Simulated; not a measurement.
# FeOsC4N4: a trial structure relaxed, part 3 of 4

Aim: relax a trial structure of FeOsC4N4 and see where it ends.

DFT PBE, scalar-relativistic, plane waves, PAW.

## (4) Full relaxation

The end of the coarse run is made exact in the group found at a tolerance of 0.06 Å and reduced to its primitive cell.

input.yaml

```yaml
crystal:
  lattice:
    - [5.7833892295, 0.0, 0.0]
    - [0.0, 5.7833892295, 0.0]
    - [0.0, 0.0, 5.7833892295]
  atoms:
    - { symbol: Fe, position: [0.5, 0.5, 0.5], spin: 3.2 }
    - { symbol: Os, position: [0.0, 0.0, 0.0], spin: -0.33 }
    - { symbol: C, position: [0.1923125001, 0.1923125001, 0.1923125001] }
    - { symbol: C, position: [0.1923125001, 0.8076874999, 0.8076874999] }
    - { symbol: C, position: [0.8076874999, 0.1923125001, 0.8076874999] }
    - { symbol: C, position: [0.8076874999, 0.8076874999, 0.1923125001] }
    - { symbol: "N", position: [0.3111501335, 0.3111501335, 0.3111501335] }
    - { symbol: "N", position: [0.3111501335, 0.6888498665, 0.6888498665] }
    - { symbol: "N", position: [0.6888498665, 0.3111501335, 0.6888498665] }
    - { symbol: "N", position: [0.6888498665, 0.6888498665, 0.3111501335] }
basis:
  ecutwfc: 420
kpoints:
  mp_grid: { grid: [6, 6, 6] }
hamiltonian:
  xc: pbe
scf:
  occupations: { method: gaussian, width: 0.01 }
output:
  forces: true
  stress: true
  eigenvalues: true
  populations: true
  write_density: true
  write_potential: true
  elf: true
  volumetric_format: npy
magnetization:
  spin_polarized: true
relax:
  adjacent_minimum: "off"
  f_tol: 0.01
  max_steps: 80
  cell: { stress_tol: 0.05 }
```

Started as:

```sh
dft run input.yaml --threads 1 --pin off --max-ram 2560MiB --backend cpu --events-out ev --progress --plain --runs-dir out
```

Standard output:

```text
Warning: RAYON_NUM_THREADS=1 ignored (pool sized by the plan → 1); use --threads N
Engine: dft, x86_64-unknown-linux-gnu
Pseudopotentials: kind: paw
Pseudopotential: Fe, paw, valence charge 16, recommended cutoff 420 eV (normal), Fe.paw
Pseudopotential: Os, paw, valence charge 16, recommended cutoff 420 eV (normal), Os.paw
Pseudopotential: C, paw, valence charge 4, recommended cutoff 420 eV (normal), C.paw
Pseudopotential: N, paw, valence charge 5, recommended cutoff 420 eV (normal), N.paw
Functional definition: PBE
  parameter kappa = 0.804
  parameter beta = 0.06672455060314922
  exchange = pbe_x(kappa = kappa, mu = beta*pi^2/3)
  correlation = pbe_c(beta = beta)
Crystal: 10 atoms, lattice volume = 193.440 Å³
Basis set: ecut = 420 eV, 3791 PW (Γ), exchange–correlation on 80×80×80 points (8 copies of the dense FFT grid, shifted against one another)
Bands: 46, of which v1, the nominal top of the filled ones, is band 34 counted from 1 (33 counted from 0)
Symmetry: 24 space group operations
Space group: P-43m (ITA 215), of the structure as read, at distance tolerance 5.8e-5 Å
Magnetic group: BNS 215.70 (UNI 1572), of the structure as read, at distance tolerance 5.8e-5 Å
k-points: 20 of 216 (time reversal used)
Non-local potential: Fe, projectors of the file, l = 0: 3, l = 1: 2, l = 2: 3, l = 3: 1
Non-local potential: Os, projectors of the file, l = 0: 3, l = 1: 2, l = 2: 2, l = 3: 1
Non-local potential: C, projectors of the file, l = 0: 2, l = 1: 2, l = 2: 1
Non-local potential: N, projectors of the file, l = 0: 2, l = 1: 2, l = 2: 1
PAW form: soft (Blöchl's): semilocal exchange-correlation on the pseudo side does not see the compensation charge
PAW one-centre angular grid: Fe, 590 points (default); XC on 64 Gauss nodes
PAW one-centre angular grid: Os, 590 points (default); XC on 64 Gauss nodes
PAW one-centre angular grid: C, 110 points (default); XC on 64 Gauss nodes
PAW one-centre angular grid: N, 110 points (default); XC on 64 Gauss nodes
Initial density: superposition of atomic densities (chi_scale 0.1, normalization cell, long waves kept (reshape's long-wave potential 0.02 eV rms))
Starting moments: Σ|m| = 3.53 μB on 2 of 10 sites
Initial wavefunctions: pseudopotential atomic-orbital guess
Functional: x = pbe(κ = 0.804, μ = 0.2195149727645171), c = pbe(β = 0.06672455060314922)
SCF iter   1: F=—  HF=-18402.871160 eV  |F-HF|=—  |Δ(HF+E_count)|=         —  Δρ=5.61e-2 (↑5.61e-2 ↓4.69e-2)  dr2=1.87e1  dr2_m=2.60e-1  M=2.000 μB ∫|m|=4.181 μB  β_m=0.30  ethr=3.10e-3  ⟨swp⟩=6.0  Hψ=7067  notcnv=0
Mixer restart at iter 1: flushing history
preconditioner: auto → Resta (q_TF=auto, 2.292 Å⁻¹)  ε∞=4.2  [insulator: Δε(μ)=0.014 eV  Ē_g=10.707 eV  σ=0.010 eV  W_gap=0.65  n_scr=32 (ndim 8)  ℏωp=19.3 eV  f_vac=0.190  D(μ)=8.15/eV (n_scr^D=80)  ε∞_Penn≈4.2]
spin=Collinear: Resta preconditioning applied to the charge; magnetization (m = ρ↑ − ρ↓) channel mixes plain (no charge-response kernel on spin).
SCF iter   2: F=—  HF=-18401.202411 eV  |F-HF|=—  |Δ(HF+E_count)|=    1.67e0  Δρ=2.99e-2 (↑2.89e-2 ↓2.99e-2)  dr2=4.97e0  dr2_m=1.53e-1  M=2.000 μB ∫|m|=4.591 μB  β_m=0.38  ethr=3.10e-3  ⟨swp⟩=3.5  Hψ=3962  notcnv=0  defer=258
SCF iter   3: F=—  HF=-18400.175042 eV  |F-HF|=—  |Δ(HF+E_count)|=    1.03e0  Δρ=1.79e-2 (↑1.79e-2 ↓1.54e-2)  dr2=1.92e0  dr2_m=6.04e-2  M=2.000 μB ∫|m|=4.616 μB  β_m=0.53  ethr=3.10e-3  ⟨swp⟩=3.0  Hψ=3425  notcnv=0  defer=257
SCF iter   4: F=—  HF=-18399.899056 eV  |F-HF|=—  |Δ(HF+E_count)|=   2.76e-1  Δρ=6.00e-3 (↑4.10e-3 ↓6.00e-3)  dr2=1.60e-1  dr2_m=4.63e-3  M=2.000 μB ∫|m|=4.849 μB  β_m=0.59  ethr=2.83e-3  ⟨swp⟩=2.6  Hψ=3145  notcnv=0  defer=257
SCF iter   5: F=—  HF=-18399.888964 eV  |F-HF|=—  |Δ(HF+E_count)|=         —  Δρ=3.09e-3 (↑2.62e-3 ↓3.09e-3)  dr2=4.35e-2  dr2_m=7.95e-3  M=2.000 μB ∫|m|=4.963 μB  β_m=0.59  ethr=2.35e-4  ⟨swp⟩=2.5  Hψ=3423  notcnv=0  defer=256
Mixer restart at iter 5: flushing history
SCF iter   6: F=—  HF=-18399.896075 eV  |F-HF|=—  |Δ(HF+E_count)|=   7.11e-3  Δρ=2.34e-3 (↑1.57e-3 ↓2.34e-3)  dr2=1.74e-2  dr2_m=4.07e-3  M=2.000 μB ∫|m|=5.005 μB  β_m=0.72  ethr=6.40e-5  ⟨swp⟩=2.0  Hψ=3096  notcnv=0  defer=256
SCF iter   7: F=—  HF=-18399.900050 eV  |F-HF|=—  |Δ(HF+E_count)|=         —  Δρ=1.29e-3 (↑1.02e-3 ↓1.29e-3)  dr2=5.67e-3  dr2_m=1.44e-3  M=2.000 μB ∫|m|=5.035 μB  β_m=0.72  ethr=2.56e-5  ⟨swp⟩=2.0  Hψ=3105  notcnv=0  defer=256
Mixer restart at iter 7: flushing history
SCF iter   8: F=—  HF=-18399.902980 eV  |F-HF|=—  |Δ(HF+E_count)|=   2.93e-3  Δρ=6.26e-4 (↑6.26e-4 ↓3.66e-4)  dr2=1.82e-3  dr2_m=1.34e-4  M=2.000 μB ∫|m|=5.032 μB  β_m=0.78  ethr=8.34e-6  ⟨swp⟩=2.4  Hψ=2981  notcnv=0  defer=256
SCF iter   9: F=—  HF=-18399.903840 eV  |F-HF|=—  |Δ(HF+E_count)|=   8.59e-4  Δρ=8.43e-4 (↑4.73e-4 ↓8.43e-4)  dr2=3.17e-3  dr2_m=1.18e-4  M=2.000 μB ∫|m|=5.055 μB  β_m=0.66  ethr=2.68e-6  ⟨swp⟩=2.1  Hψ=3383  notcnv=0  defer=256
SCF iter  10: F=—  HF=-18399.903963 eV  |F-HF|=—  |Δ(HF+E_count)|=   1.24e-4  Δρ=2.05e-4 (↑2.05e-4 ↓1.73e-4)  dr2=2.62e-4  dr2_m=1.60e-6  M=2.000 μB ∫|m|=5.045 μB  β_m=0.60  ethr=2.68e-6  ⟨swp⟩=2.0  Hψ=3425  notcnv=0  defer=256
SCF iter  11: F=—  HF=-18399.904028 eV  |F-HF|=—  |Δ(HF+E_count)|=   6.46e-5  Δρ=7.58e-5 (↑3.62e-5 ↓7.58e-5)  dr2=2.93e-5  dr2_m=9.55e-7  M=2.000 μB ∫|m|=5.048 μB  β_m=0.80  ethr=3.85e-7  ⟨swp⟩=2.4  Hψ=2739  notcnv=0  defer=256
SCF iter  12: F=—  HF=-18399.904051 eV  |F-HF|=—  |Δ(HF+E_count)|=   2.33e-5  Δρ=4.64e-5 (↑1.80e-5 ↓4.64e-5)  dr2=1.11e-5  dr2_m=4.20e-7  M=2.000 μB ∫|m|=5.050 μB  β_m=0.90  ethr=4.30e-8  ⟨swp⟩=2.0  Hψ=2720  notcnv=0  defer=256
SCF iter  13: F=—  HF=-18399.904052 eV  |F-HF|=—  |Δ(HF+E_count)|=   9.30e-7  Δρ=2.91e-5 (↑1.61e-5 ↓2.91e-5)  dr2=4.50e-6  dr2_m=9.90e-8  M=2.000 μB ∫|m|=5.050 μB  β_m=0.89  ethr=1.64e-8  ⟨swp⟩=1.1  Hψ=1842  notcnv=0  defer=256
SCF iter  14: F=—  HF=-18399.904052 eV  |F-HF|=—  |Δ(HF+E_count)|=   9.54e-8  Δρ=5.12e-6 (↑3.71e-6 ↓5.12e-6)  dr2=1.84e-7  dr2_m=1.50e-9  M=2.000 μB ∫|m|=5.050 μB  β_m=0.83  ethr=6.62e-9  ⟨swp⟩=1.5  Hψ=1941  notcnv=0  defer=256
SCF iter  15: F=—  HF=-18399.904052 eV  |F-HF|=—  |Δ(HF+E_count)|=   8.33e-9  Δρ=5.76e-7 (↑4.41e-7 ↓5.76e-7)  dr2=2.02e-9  dr2_m=3.56e-11  M=2.000 μB ∫|m|=5.050 μB  β_m=0.88  ethr=2.71e-10  ⟨swp⟩=2.1  Hψ=2695  notcnv=0  defer=256
SCF iter  16: F=-18399.904052 eV  HF=-18399.904052 eV  |F-HF|=2.41e-8  |Δ(HF+E_count)|=   2.69e-9  Δρ=2.54e-6 (↑5.17e-7 ↓2.54e-6)  dr2=2.61e-8  dr2_m=1.87e-9  M=2.000 μB ∫|m|=5.050 μB  ethr=2.97e-12  ⟨swp⟩=12.2  Hψ=12460  notcnv=0
SCF 1 converged in 16 iterations: F = -18399.904052 eV  dr2 = 2.61e-8
relax step   1: F+E_penalty+E_count = -18399.90405215 eV  Δ(F+E_penalty+E_count) = +0.000e0 eV  max|allowed force component| = 3.710e-2 eV/Å  Δτ_max = 0.0000 Å  P = -0.221 GPa  Ω = 193.440 Å³  (16 SCF iters, dr2 threshold 1.00e-7 eV, accepted)
[... 16 lines left out ...]
relax step   2: F+E_penalty+E_count = -18399.90536090 eV  Δ(F+E_penalty+E_count) = -1.309e-3 eV  max|allowed force component| = 2.749e-2 eV/Å  Δτ_max = 0.0008 Å  P = -0.079 GPa  Ω = 193.046 Å³  energy of the carried Pulay correction = +7.742e-4 eV  (8 SCF iters, dr2 threshold 1.22e-7 eV, accepted)
[... 14 lines left out ...]
relax step   3: F+E_penalty+E_count = -18399.90640069 eV  Δ(F+E_penalty+E_count) = -1.040e-3 eV  max|allowed force component| = 3.602e-3 eV/Å  Δτ_max = 0.0018 Å  P = +0.008 GPa  Ω = 192.629 Å³  energy of the carried Pulay correction = +1.596e-3 eV  (9 SCF iters, dr2 threshold 4.72e-8 eV, accepted)
[... 15 lines left out ...]
relax step   4: F+E_penalty+E_count = -18399.90501837 eV  Δ(F+E_penalty+E_count) = +1.382e-3 eV  max|allowed force component| = 3.653e-3 eV/Å  Δτ_max = 0.0000 Å  P = -0.003 GPa  Ω = 192.629 Å³  stress off target by 3.45e-3 GPa  SCF on the basis re-selected at this cell (its energy is not comparable with the rows above)  (10 SCF iters)
basis re-selected at this cell: Δ(F+E_penalty+E_count) = +1.382e-3 eV, ΔP = -0.012 GPa vs the last step (what re-selecting the basis moved, of the pressure what is left beyond the Pulay correction that the steps carried, after the strain that the cell walked since its last selection, with what the two solves' SCF thresholds leave and, on support functions, any second-order correction that the steps lacked; it is no measure of the basis error at this ecutwfc). This SCF's stress stands 3.45e-3 GPa from its target on what of the cell is left free (relax.cell.stress_tol is 5.00e-2 GPa) and its largest allowed force component is 3.65e-3 eV/Å (relax.f_tol is 1.00e-2 eV/Å): within both
SCF converged after 10 iterations
Magnetization: 2.0000 μB (35.0000 up, 33.0000 down)
Absolute magnetization: 5.0278 μB (∫|ρ↑−ρ↓|, with the PAW one-centre terms)
Spin contamination: 1.4511 ħ² per cell (⟨S²⟩ above its minimum at these occupations)
Per-site moments (μB) at R_I (Å): [(2.9001185034304524, 0.7784359704438114), (-0.2906238552445149, 0.7935027801108103), (0.00868322621395509, 0.49120027965476626), (0.008683226213955099, 0.4912002796547662), (0.008683226213955068, 0.4912002796547662), (0.008683226213955144, 0.4912002796547662), (-0.03278762473506468, 0.49120027965476626), (-0.03278762473506461, 0.4912002796547662), (-0.032787624735064615, 0.4912002796547662), (-0.03278762473506461, 0.4912002796547662)]
Free energy (F): -18399.905018 eV
Harris-Foulkes:  -18399.905018 eV  (|F-HF|=2.91e-11)
Internal energy: -18399.905018 eV  (E = F + TS)
E sigma→0 (E₀):  -18399.905018 eV
Fermi energy:    2.454129 eV
--- Per-component energies (eV) ---
  E_band       = -1129.862720
  E_kinetic    = 1756.933575
  E_local      = -8772.993874  (includes V_loc(G=0)·N_el)
  E_nonlocal   = 521.201062
  E_hartree    = 3464.364678
  E_xc         = -799.107445
  E_vxc        = -954.129241  (∫ρ·V_xc dr)
  E_paw        = -11284.036621  (= ΣΔE_a)
  E_vpaw       = -609.604644  (= ΣTr[D̂ρ^β])
  E_aug_tail   = 0.001299  (compensation charges beyond the density's cutoff)
  E_ewald      = -3286.267694
  E_smearing   = -0.000000  (= −TS)
  E_closure    = -0.000000  (closes the sum)
  Σ components = -18399.905018   (vs F -18399.905018, Δ=0.00e0)
--- Forces (eV/Å), atoms counted from 1 ---
  atom   1  Fe     0.00000000    -0.00000000    -0.00000000
  atom   2  Os    -0.00000000     0.00000000     0.00000000
  atom   3  C     -0.00365260    -0.00365260    -0.00365260
  atom   4  C     -0.00365260     0.00365260     0.00365260
  atom   5  C      0.00365260    -0.00365260     0.00365260
  atom   6  C      0.00365260     0.00365260    -0.00365260
  atom   7  N     -0.00041900    -0.00041900    -0.00041900
  atom   8  N     -0.00041900     0.00041900     0.00041900
  atom   9  N      0.00041900    -0.00041900     0.00041900
  atom  10  N      0.00041900     0.00041900    -0.00041900
  max |Σ_I F_I| component: 1.37e-16 eV/Å
--- Stress (GPa, compression-positive) ---
       -0.003455       0.000000      -0.000000
        0.000000      -0.003455       0.000000
       -0.000000       0.000000      -0.003455
  P = ⅓ Tr σ = -0.0035 GPa (-0.035 kbar)
--- Band table (eV; the first three rows and the last of 40) ---
  k-point 0 ↑: bands = ["-87.1584", "-83.8197", "-53.1790", "-53.1790", "-53.1790", "-43.2939", "-43.2939", "-43.2939", "-15.5483", "-15.3774", "-15.3774", "-15.3774", "-6.7326", "-5.7144", "-5.7144", "-5.7144", "-4.5376", "-3.7116", "-3.7116", "-3.7116", "-2.9114", "-2.9114", "-1.8864", "-1.8864", "-1.8864", "-1.3461", "-1.3461", "-1.3461", "-0.7210", "-0.7210", "0.9045", "0.9045", "0.9045", "1.4603", "1.4603", "2.7973", "2.7973", "2.7973", "7.0999", "7.0999", "7.0999", "7.4234", "7.9639", "7.9639", "7.9639", "8.0540"]
[... 3 lines left out ...]
--- Relaxed structure (3 steps of the walk, 3 accepted, 1 SCFs on fresh bases) ---
  F+E_penalty+E_count = -18399.90501837 eV   max|allowed force component| = 3.653e-3 eV/Å   (the final SCF, on the basis selected at the relaxed cell)
  cell:  # Å, volume = 192.6290 Å³
    - [5.775291512567338, 2.246918268451775e-34, -2.6321042573292222e-33]
    - [9.62964972193618e-35, 5.775291512567338, -1.9259299443872355e-33]
    - [-2.6321042573292222e-33, -1.9259299443872355e-33, 5.775291512567338]
  atoms:
    - { symbol: Fe, position: [0.5, 0.5, 0.5] }
    - { symbol: Os, position: [-1.8746830439065076e-21, -7.264396795137489e-21, 2.343353804883068e-21] }
    - { symbol: C, position: [0.1923047280120229, 0.1923047280120229, 0.1923047280120229] }
    - { symbol: C, position: [0.1923047280120229, 0.8076952719879771, 0.8076952719879771] }
    - { symbol: C, position: [0.8076952719879771, 0.1923047280120229, 0.8076952719879771] }
    - { symbol: C, position: [0.8076952719879771, 0.8076952719879771, 0.1923047280120229] }
    - { symbol: N, position: [0.3113467005748013, 0.3113467005748013, 0.3113467005748013] }
    - { symbol: N, position: [0.3113467005748013, 0.6886532994251987, 0.6886532994251987] }
    - { symbol: N, position: [0.6886532994251987, 0.3113467005748013, 0.6886532994251987] }
    - { symbol: N, position: [0.6886532994251987, 0.6886532994251987, 0.3113467005748013] }
--- Löwdin populations: 10 sites ---
  site symbol       q [e]    m [muB]
     0     Fe     14.8280     3.1778
     1     Os     14.9725    -0.5962
     2      C      4.1010    -0.0803
     3      C      4.1010    -0.0803
     4      C      4.1010    -0.0803
     5      C      4.1010    -0.0803
     6      N      5.2937    -0.0534
     7      N      5.2937    -0.0534
     8      N      5.2937    -0.0534
     9      N      5.2937    -0.0534
  spilling = 0.009126 (of n_electrons = 68.000000)
```

It took 88 s on 1 thread of Intel Xeon 6975P-C (Granite Rapids), shared host; peak memory 0.66 GiB.

Relaxation path:

| step | E - E(step 1) (eV/cell) | largest force component (eV/Å) | pressure (GPa) | volume (Å³) |
| --- | --- | --- | --- | --- |
| 1 | 0.0000 | 0.0371 | -0.22 | 193.44 |
| 2 | -0.0013 | 0.0275 | -0.08 | 193.05 |
| 3 | -0.0023 | 0.0036 | 0.01 | 192.63 |
| 4 | -0.0010 | 0.0037 | 0.00 | 192.63 |

Step 1 is the start. Step 4 repeats the geometry before it on a plane-wave basis chosen anew for that cell, so its energy need not be comparable with the rows above.

|  | before | after | change |
| --- | --- | --- | --- |
| a (Å) | 5.783 | 5.775 | -0.1 % |
| b (Å) | 5.783 | 5.775 | -0.1 % |
| c (Å) | 5.783 | 5.775 | -0.1 % |
| volume (Å³/atom) | 19.34 | 19.26 | -0.4 % |
| shortest distance (Å) | 1.190 | 1.191 | 0.0 % |
| space group (0.01 Å) | P-43m | P-43m | same |

The run keeps the 24 symmetry operations of the start, so it could not have lowered the symmetry.

Per atom:

| atom | moment in the atom's sphere (μB) | Löwdin electrons |
| --- | --- | --- |
| Fe1 | 2.90 | 14.83 |
| Os2 | -0.29 | 14.97 |
| C3 | 0.01 | 4.10 |
| C4 | 0.01 | 4.10 |
| C5 | 0.01 | 4.10 |
| C6 | 0.01 | 4.10 |
| N7 | -0.03 | 5.29 |
| N8 | -0.03 | 5.29 |
| N9 | -0.03 | 5.29 |
| N10 | -0.03 | 5.29 |

The Löwdin counts miss 0.62 of the 68 electrons, which the atomic orbitals do not span, so they are no charges.

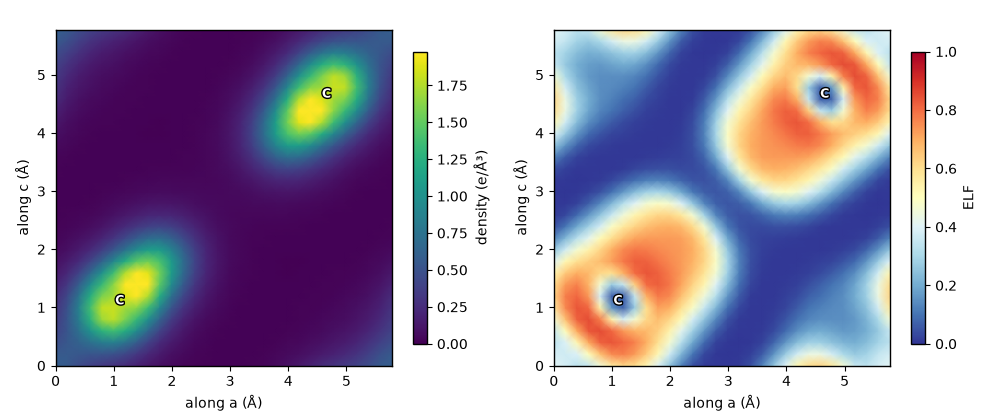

Density (left) and ELF (right) in a lattice plane of the grid's cell (edges 5.78 and 5.78 Å, at 0.192 of the third edge), which holds C. Only atoms in the plane are labelled; the density scale stops at 1.98 e/Å³. Both are smooth fields of the valence electrons: close to the nuclei they are not physical.

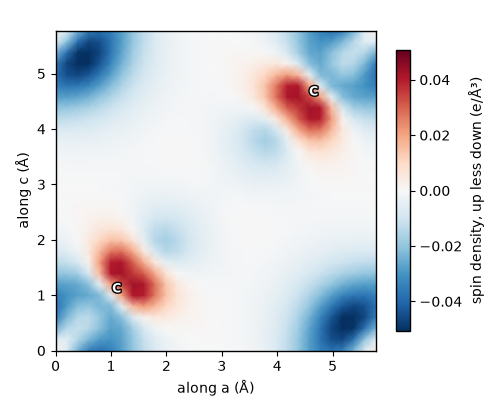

Spin density in a lattice plane of the grid's cell (edges 5.78 and 5.78 Å, at 0.192 of the third edge), which holds C.

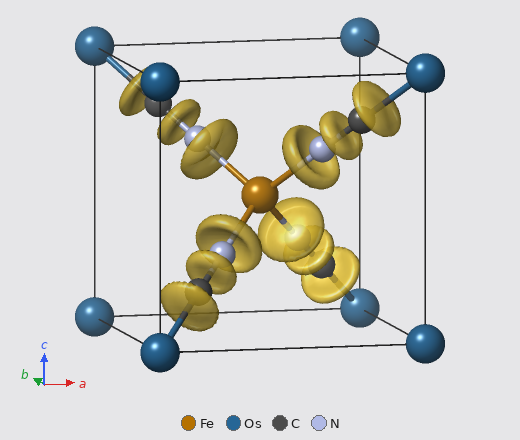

Surface of ELF = 0.81, drawn in one cell.

Maxima of ELF outside the ion cores: 0.88 in the shell around N, 0.6 Å from N; 0.87 in the shell around C, 0.5 Å from C; 0.86 between the atoms, 0.7 Å from N.

(Continued in part 4 of 4.)
